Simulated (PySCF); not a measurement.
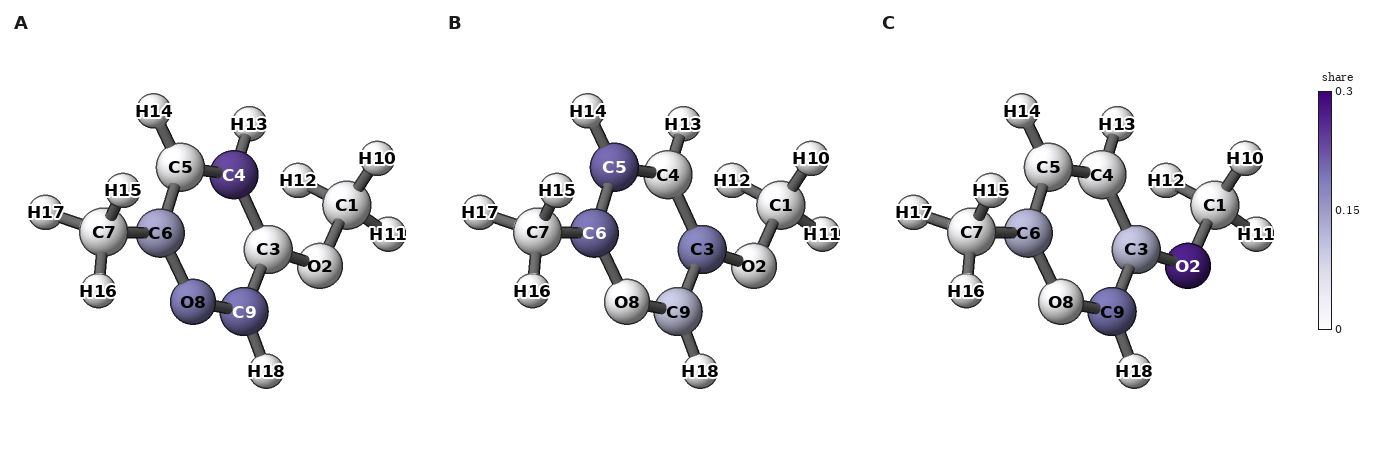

Each panel colours the atoms by their Löwdin share in one orbital (up to four of the largest shares; other atoms are shown as zero). The species has charge +1 and is a spin singlet. The computed structure is the end point of a GFN2-xTB optimisation. No frequency run is at hand to confirm it as a minimum. Computed with PBE0/def2-SVPD (PySCF 2.14.0).

Question: The panels show the HOMO, LUMO, LUMO+1, in some order. Which is which?

Answer: A: LUMO, −7.23 eV; C4 0.23, C9 0.19, O8 0.18, C6 0.13
B: LUMO+1, −5.58 eV; C5 0.20, C6 0.19, C3 0.18, C9 0.10
C: HOMO, −11.87 eV; O2 0.27, C9 0.19, C6 0.12, C3 0.10

Run time: the TDDFT PBE0/def2-SVPD run behind this (18 atoms in its input) took 50 s on one thread of Arm Neoverse V2, with a peak memory of 1 GiB. The host was shared, so the time is rough.
